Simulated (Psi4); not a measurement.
## Excited-state calculation, with input and output: CH$_{3}$BO

The run: excited-state calculation of CH$_{3}$BO (B(CO)H3). Method and program: TDDFT (BHLYP)/6-31G*, RKS (Psi4 1.11).

The geometry comes from this level: GFN2-xTB.

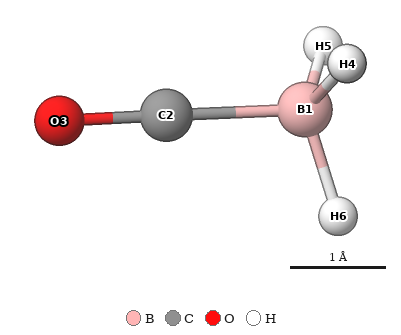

Fig. 1: The structure as given in the input (ball-and-stick view, seen at a tilt; atoms are numbered from 1 in the order of the input). Bond lengths as drawn: B–C 1.47 Å, B–H 1.19 Å and C–O 1.14 Å.

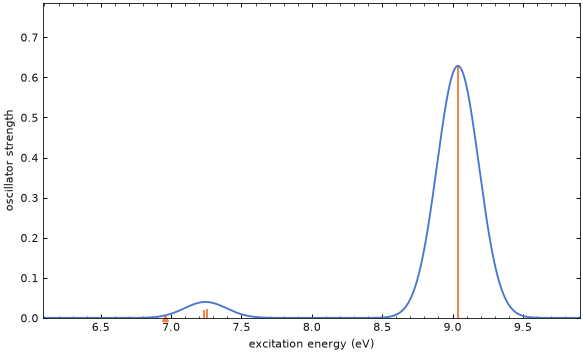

Fig. 2: Computed excitations as sticks (degenerate states added up, dark ones marked on the axis), with a Gaussian envelope of 0.35 eV full width at half maximum, scaled to the tallest. Of the 4 states the lowest lies at 6.96 eV (f = 0.000); the strongest line is at 9.04 eV, or 137 nm (f = 0.629).

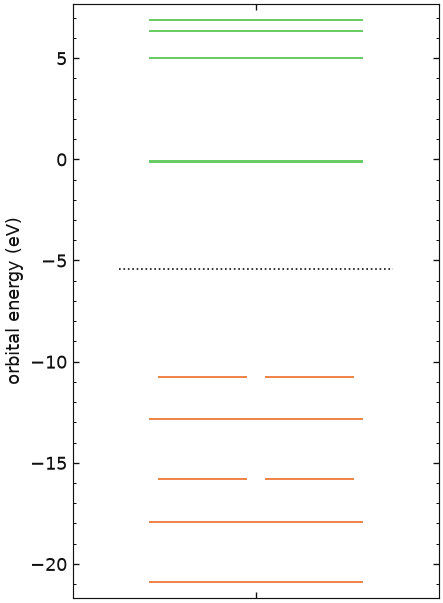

Fig. 3: Orbital energies near the frontier; the dotted line parts filled from empty levels, and levels within 0.02 eV of each other stand side by side. Highest filled −10.76 eV, lowest empty −0.13 eV, 10.63 eV apart.

The input that produced these results follows, with the program's output.

Input (job.in)
```python
memory 1600 mb

molecule system {
  0 1
  B     -0.013250     0.005270    -0.516110
  C      0.011910     0.007900     0.957520
  O      0.044170    -0.008430     2.099160
  H      1.125420     0.004210    -0.852220
  H     -0.589380     0.982500    -0.862300
  H     -0.578870    -0.991440    -0.826050
  symmetry c1
}

set globals {
  basis 6-31G*
  puream true
  scf_type pk
  dft_radial_points 25
  dft_spherical_points 50
  save_jk true
}

from psi4.driver.procrouting.response.scf_response import tdscf_excitations
e, wfn = energy("bhhlyp", return_wfn=True)
states = tdscf_excitations(wfn, states=4, tda=False)
```

Launch command:
```bash
psi4 job.in job.out -n 1
```

What the program printed
```
Psi4 1.11 release

   => Loading Basis Set <=

    Name: 6-31G*
    Role: ORBITAL
    Keyword: BASIS

         ---------------------------------------------------------
                                   SCF
                              RKS Reference
                        1 Threads,   1525 MiB Core
         ---------------------------------------------------------

  ==> Geometry <==

    Molecular point group: c1
    Full point group: C1

    Geometry (in Angstrom), charge = 0, multiplicity = 1:

       Center              X                  Y                   Z               Mass
    ------------   -----------------  -----------------  -----------------  -----------------
         B           -0.028962899206     0.004955566944    -1.392286108980    11.009305360000
         C           -0.003802899206     0.007585566944     0.081343891020    12.000000000000
         O            0.028457100794    -0.008744433056     1.222983891020    15.994914619570
         H            1.109707100794     0.003895566944    -1.728396108980     1.007825032230
         H           -0.605092899206     0.982185566944    -1.738476108980     1.007825032230
         H           -0.594582899206    -0.991754433056    -1.702226108980     1.007825032230

  Running in c1 symmetry.

  Rotational constants: A =      4.29154  B =      0.29937  C =      0.29936 [cm^-1]
  Rotational constants: A = 128657.20887  B =   8974.82293  C =   8974.65970 [MHz]
  Nuclear repulsion =   57.076153612729442

  Charge       = 0
  Multiplicity = 1
  Electrons    = 22
  Nalpha       = 11
  Nbeta        = 11

  ==> Algorithm <==

  SCF Algorithm Type is PK.
  DIIS enabled.
  MOM disabled.
  Fractional occupation disabled.
  Guess Type is SAD.
  Energy threshold   = 1.00e-06
  Density threshold  = 1.00e-06
  Integral threshold = 1.00e-12

  ==> Primary Basis <==

  Basis Set: 6-31G*
    Blend: 6-31G*
    Number of shells: 24
    Number of basis functions: 48
    Number of Cartesian functions: 51
    Spherical Harmonics?: true
    Max angular momentum: 2

  ==> DFT Potential <==

   => LibXC <=

    Version 7.1.2

   => Composite Functional: BHANDHLYP <=

    BHandHLYP Hyb-GGA Exchange-Correlation Functional

    Defined through Gaussian implementation.

    Deriv               =              1
    GGA                 =           TRUE
    Meta                =          FALSE

    Exchange Hybrid     =           TRUE
    MP2 Hybrid          =          FALSE

   => Exchange Functionals <=

    0.5000         Becke 88

   => Exact (HF) Exchange <=

    0.5000               HF

   => Correlation Functionals <=

    1.0000   Lee, Yang & Parr

   => LibXC Density Thresholds  <==

    XC_HYB_GGA_XC_BHANDHLYP:  1.00E-15

   => Molecular Quadrature <=

    Radial Scheme          =       TREUTLER
    Pruning Scheme         =           NONE
    Nuclear Scheme         =       TREUTLER

    Blocking Scheme        =         OCTREE
    BS radius alpha        =              1
    Pruning alpha          =              1
    Radial Points          =             25
    Spherical Points       =             50
    Total Points           =           7304
    Total Blocks           =             83
    Max Points             =            254
    Max Functions          =             48
    Weights Tolerance      =       1.00E-15

  ==> Integral Setup <==

  Using in-core PK algorithm.
   Calculation information:
      Number of atoms:                   6
      Number of AO shells:              24
      Number of primitives:             57
      Number of atomic orbitals:        51
      Number of basis functions:        48

      Integral cutoff                 1.00e-12
      Number of threads:                 1

  Performing in-core PK
  Using 1384152 doubles for integral storage.
  We computed 44641 shell quartets total.
  Whereas there are 45150 unique shell quartets.

  ==> DiskJK: Disk-Based J/K Matrices <==

    J tasked:                  Yes
    K tasked:                  Yes
    wK tasked:                  No
    Memory [MiB]:             1134
    Schwarz Cutoff:          1E-12

  Cached 100.0% of DFT collocation blocks in 0.010 [GiB].

  Minimum eigenvalue in the overlap matrix is 4.4247322425E-03.
  Reciprocal condition number of the overlap matrix is 9.7320451661E-04.
    Using symmetric orthogonalization.

  ==> Pre-Iterations <==

  SCF Guess: Superposition of Atomic Densities via on-the-fly atomic UHF (no occupation information).

   -------------------------
    Irrep   Nso     Nmo
   -------------------------
     A         48      48
   -------------------------
    Total      48      48
   -------------------------

  ==> Iterations <==

                        Total Energy        Delta E     RMS |[F,P]|

   @RKS iter SAD:  -139.20233428046902   -1.39202e+02   0.00000e+00
   @RKS iter   1:  -139.79905315389524   -5.96719e-01   8.19538e-03 ADIIS/DIIS
   @RKS iter   2:  -139.82993189060221   -3.08787e-02   7.21931e-03 ADIIS/DIIS
   @RKS iter   3:  -139.87369531581879   -4.37634e-02   2.36045e-03 ADIIS/DIIS
   @RKS iter   4:  -139.87897427649176   -5.27896e-03   2.59897e-04 ADIIS/DIIS
   @RKS iter   5:  -139.87905130416945   -7.70277e-05   7.79579e-05 DIIS
   @RKS iter   6:  -139.87906243346737   -1.11293e-05   1.24855e-05 DIIS
   @RKS iter   7:  -139.87906269890638   -2.65439e-07   7.53434e-07 DIIS
  Energy and wave function converged.

  ==> Post-Iterations <==

   Electrons on quadrature grid:
      Ntotal   =   21.9990061018 ; deviation = -9.939e-04

    Orbital Energies [Eh]
    ---------------------

    Doubly Occupied:

       1A    -19.840407     2A    -10.783539     3A     -7.024090
       4A     -1.336859     5A     -0.767402     6A     -0.658661
       7A     -0.581113     8A     -0.580912     9A     -0.471307
      10A     -0.395939    11A     -0.395292

    Virtual:

      12A     -0.004746    13A     -0.003556    14A      0.184477
      15A      0.232528    16A      0.252476    17A      0.255887
      18A      0.297138    19A      0.463126    20A      0.463434
      21A      0.602257    22A      0.602849    23A      0.605971
      24A      0.766964    25A      0.806557    26A      0.964985
      27A      0.966369    28A      0.967251    29A      1.028353
      30A      1.030210    31A      1.129498    32A      1.261913
      33A      1.325366    34A      1.328438    35A      1.514215
      36A      1.517439    37A      1.703668    38A      1.822312
      39A      1.829894    40A      1.915517    41A      1.917990
      42A      2.055253    43A      2.080759    44A      2.083151
      45A      2.795815    46A      2.797049    47A      2.993337
      48A      3.216514

    Final Occupation by Irrep:
              A
    DOCC [    11 ]
    NA   [    11 ]
    NB   [    11 ]

  @RKS Final Energy:  -139.87906269890638

   => Energetics <=

    Nuclear Repulsion Energy =             57.0761536127294420
    One-Electron Energy =                -301.1091600945004529
    Two-Electron Energy =                 114.0583643030947485
    DFT Exchange-Correlation Energy =      -9.9044205202301328
    Empirical Dispersion Energy =           0.0000000000000000
    VV10 Nonlocal Energy =                  0.0000000000000000
    Total Energy =                       -139.8790626989063810

Computation Completed

Properties will be evaluated at   0.000000,   0.000000,   0.000000 [a0]

Properties computed using the SCF density matrix

 Multipole Moments:

 ------------------------------------------------------------------------------------
     Multipole            Electronic (a.u.)      Nuclear  (a.u.)        Total (a.u.)
 ------------------------------------------------------------------------------------

 L = 1.  Multiply by 2.5417464519 to convert [e a0] to [Debye]
 Dipole X            :          0.0616678           -0.0565855            0.0050822
 Dipole Y            :          0.0180210           -0.0100865            0.0079345
 Dipole Z            :          4.0819982           -3.5122344            0.5697638
 Magnitude           :                                                    0.5698417

 ------------------------------------------------------------------------------------

	total time  =          0 seconds =       0.00 minutes

******************************************************************************************
**********                               WARNING                                **********
**********       The names of excited state variables changed between 1.5       **********
**********     and 1.6. For a quick solution, remove the symmetry specifier     **********
**********   from the variable name. For full details, see 'Notes on Psivars'   **********
**********                        in the documentation.                         **********
******************************************************************************************

         ---------------------------------------------------------
                         TDSCF excitation energies
         ---------------------------------------------------------

  ==> Options <==

     Residual threshold  : 1.0000e-04
     Initial guess       : denominators
     Reference           : RHF
     Solver type         : RPA (Hamiltonian)

  ==> Requested Excitations <==

      4 singlet states with A symmetry

  ==> Seeking the lowest 4 singlet states with A symmetry

                        Generalized Hamiltonian Solver

  ==> Options <==

    Max number of iterations        = 60
    Eigenvector tolerance           = 1.0000e-04
    Max number of expansion vectors = 800

  => Iterations <=
                              Max[D[value]]     Max[|R|]   # vectors
  HamiltonianSolver iter   1:   3.54104e-01  2.01596e-01     16
  HamiltonianSolver iter   2:   1.31370e-02  7.60339e-02     24
  HamiltonianSolver iter   3:   1.45365e-03  2.69861e-02     32
  HamiltonianSolver iter   4:   3.88339e-03  1.13267e-01     40
  HamiltonianSolver iter   5:   3.35928e-03  2.75838e-02     48
  HamiltonianSolver iter   6:   1.17629e-04  5.99211e-03     52
  HamiltonianSolver iter   7:   4.93754e-06  1.70618e-03     54
  HamiltonianSolver iter   8:   2.97827e-07  4.19714e-04     56
  HamiltonianSolver iter   9:   1.56165e-08  1.18201e-04     58
  HamiltonianSolver iter  10:   1.03738e-09  6.89340e-05     60      Converged

******************************************************************************************
**********                               WARNING                                **********
**********  Length-gauge rotatory strengths are **NOT** gauge-origin invariant  **********
******************************************************************************************

                                    Excitation Energy         Total Energy        Oscillator Strength             Rotatory Strength
     #   Sym: GS->ES (Trans)        au              eV              au          au (length)    au (velocity)    au (length)    au (velocity)
    ---- -------------------- --------------- --------------- --------------- --------------- --------------- --------------- ---------------
     1        A->A (1 A)       0.25559         6.95505        -139.62347       0.0001          0.0000         -0.0001         -0.0000
     2        A->A (1 A)       0.26580         7.23266        -139.61327       0.0187          0.0200          0.0002          0.0002
     3        A->A (1 A)       0.26661         7.25469        -139.61246       0.0212          0.0227         -0.0001         -0.0001
     4        A->A (1 A)       0.33215         9.03821        -139.54691       0.6288          0.5171         -0.0001         -0.0001

Contributing excitations and de-excitations
Only contributions with abs(coeff) > 1.00e-01 will be printed:

Excited State    1 (1 A):   0.25559 au   178.27 nm f = 0.0001
  Sums of squares: Xssq =  1.001374e+00; Yssq =  1.373995e-03; Xssq - Yssq =  1.000000e+00
     10a  ->  12a     0.725494 (52.634%)
     11a  ->  12a     0.115818 ( 1.341%)
     11a  ->  13a     0.660344 (43.605%)

Excited State    2 (1 A):   0.26580 au   171.42 nm f = 0.0187
  Sums of squares: Xssq =  1.001398e+00; Yssq =  1.397597e-03; Xssq - Yssq =  1.000000e+00
      9a  ->  12a    -0.140423 ( 1.972%)
     10a  ->  12a     0.109523 ( 1.200%)
     10a  ->  13a    -0.679172 (46.127%)
     11a  ->  12a    -0.693798 (48.136%)

Excited State    3 (1 A):   0.26661 au   170.90 nm f = 0.0212
  Sums of squares: Xssq =  1.001468e+00; Yssq =  1.467735e-03; Xssq - Yssq =  1.000000e+00
      9a  ->  13a    -0.131510 ( 1.729%)
     10a  ->  12a    -0.651391 (42.431%)
     10a  ->  13a    -0.100746 ( 1.015%)
     11a  ->  13a     0.721290 (52.026%)

Excited State    4 (1 A):   0.33215 au   137.18 nm f = 0.6288
  Sums of squares: Xssq =  1.016886e+00; Yssq =  1.688556e-02; Xssq - Yssq =  1.000000e+00
      9a  ->  15a     0.151187 ( 2.286%)
     10a  ->  13a    -0.696576 (48.522%)
     11a  ->  12a     0.686507 (47.129%)

******************************************************************************************
**********                               WARNING                                **********
**********       The names of excited state variables changed between 1.5       **********
**********     and 1.6. For a quick solution, remove the symmetry specifier     **********
**********   from the variable name. For full details, see 'Notes on Psivars'   **********
**********                        in the documentation.                         **********
******************************************************************************************

    Psi4 run time: 0:00:01.36
```

Results in brief

| quantity | value |
| --- | --- |
| outcome | converged |
| total energy | −139.879063 hartree |
| basis functions | 48 |
| HOMO | −10.76 eV |
| LUMO | −0.13 eV |
| dipole moment | 1.45 D |
| lowest excitation | 6.96 eV |
| hardware | 1 thread of Intel Xeon (Granite Rapids), 64 GiB of memory available, shared host |
| wall time | 2.2 s |
| peak memory | 0.22 GiB |

Notes

Settings noted for this run: grid set to [25, 50] (from [15, 26]). These settings are looser than, or depart from, a standard set-up, so the numbers are not reference values for this system.
